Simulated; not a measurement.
**CH5NO3W (SMILES C[O][W]([NH2])(=[O])=[O]): density, localisation and related maps**

Input file:

```
crystal:
  periodic: [false, false, false]
  atoms:
    - {symbol: C, position_ang: [-2.130356, 0.406548, -0.189896]}
    - {symbol: O, position_ang: [-0.852204, -0.175968, -0.233083]}
    - {symbol: W, position_ang: [0.932358, 0.303774, 0.030586]}
    - {symbol: N, position_ang: [2.025540, -1.292012, 0.216831]}
    - {symbol: O, position_ang: [1.495030, 1.201976, -1.311662]}
    - {symbol: O, position_ang: [1.058485, 1.241652, 1.454279]}
    - {symbol: H, position_ang: [-2.278208, 1.059125, -1.054799]}
    - {symbol: H, position_ang: [-2.259201, 0.988768, 0.726990]}
    - {symbol: H, position_ang: [-2.876262, -0.390752, -0.214923]}
    - {symbol: H, position_ang: [2.585221, -1.668290, -0.533395]}
    - {symbol: H, position_ang: [2.299589, -1.674800, 1.109081]}
basis:
  gaussian: {orbitals: def2-TZVPP}
hamiltonian: {xc: pbe0, dispersion: d4}
output: {orbitals: {seedname: orbitals}}
```

Command:

```sh
dft run in.yaml --threads 4 --pin off --events-out ev --progress --plain --max-ram 11315MiB
```

Geometry: PBE0-D4/def2-TZVP; core potentials replace the inner electrons of W.

Level of theory: RKS PBE0-D4/def2-TZVPP.

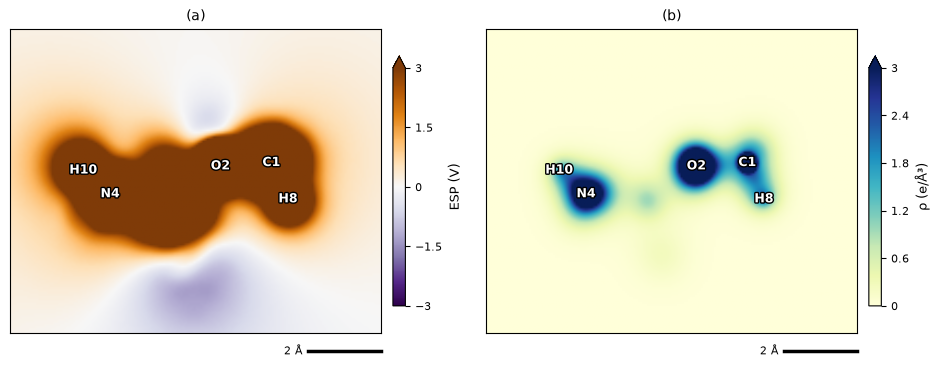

Figure 1. (a) electrostatic potential; (b) electron density on the plane of atoms O2, C1 and H8.

> What does the map show?

The section cuts through C, O, N and H sites. C–O (1.41 Å): ρ at the midpoint is about 2 e/Å³, with its minimum of 1.7 e/Å³ about 0.5 Å from C. N–H (1.01 Å): ρ at the midpoint is about 2.9 e/Å³. C–H (1.09 Å): ρ is about 2.1 e/Å³ halfway. In this plane, outside the dense part of the molecule, the potential is most negative (−1.3 V) near O6, which lies off the plane.

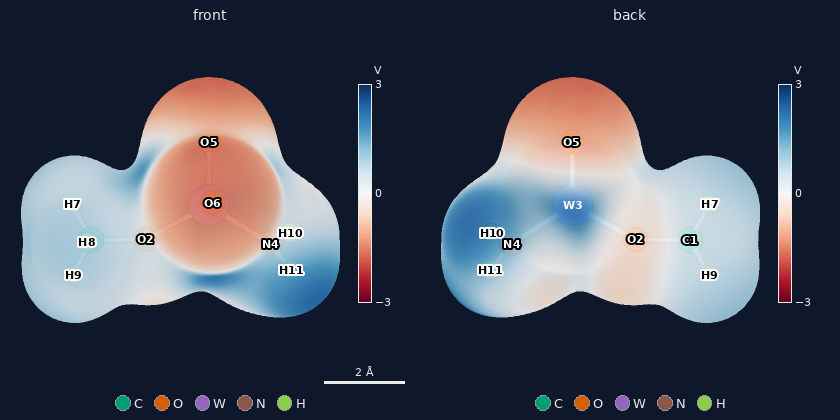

Figure 2. The molecular electrostatic potential painted on the density surface at 0.002 e/bohr³, seen from the front and from behind; the colour scale runs from red (negative) to blue (positive).

> Where is the surface potential most negative and most positive?

The most negative region (about −1.6 V, or −37 kcal/mol for a unit charge) lies over O5 and O6, the most positive (about +2.3 V, or +53 kcal/mol for a unit charge) over H10 and H11.

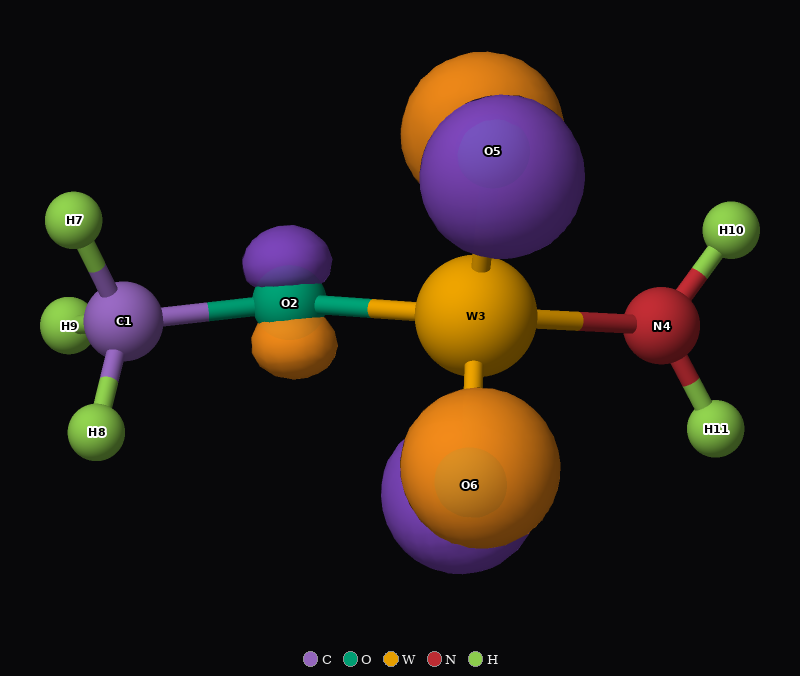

Figure 3. The HOMO−1 at ±0.2 Å⁻³ᐟ² (orange and purple are the two phases), seen from one side.

> What is the character of this orbital?

By Hirshfeld shares it lies mainly on O5 (about 45 %) and O6 (about 40 %); largely a combination of lone pairs on O5 and O6. Its energy is −8.54 eV.

Run time: a run of the PBE0-D4/def2-TZVPP single point behind this (11 atoms in its input) took 2.4 s (wall time) on 4 threads of Intel Xeon 6975P-C. The host was shared with other jobs. The program was a development build.
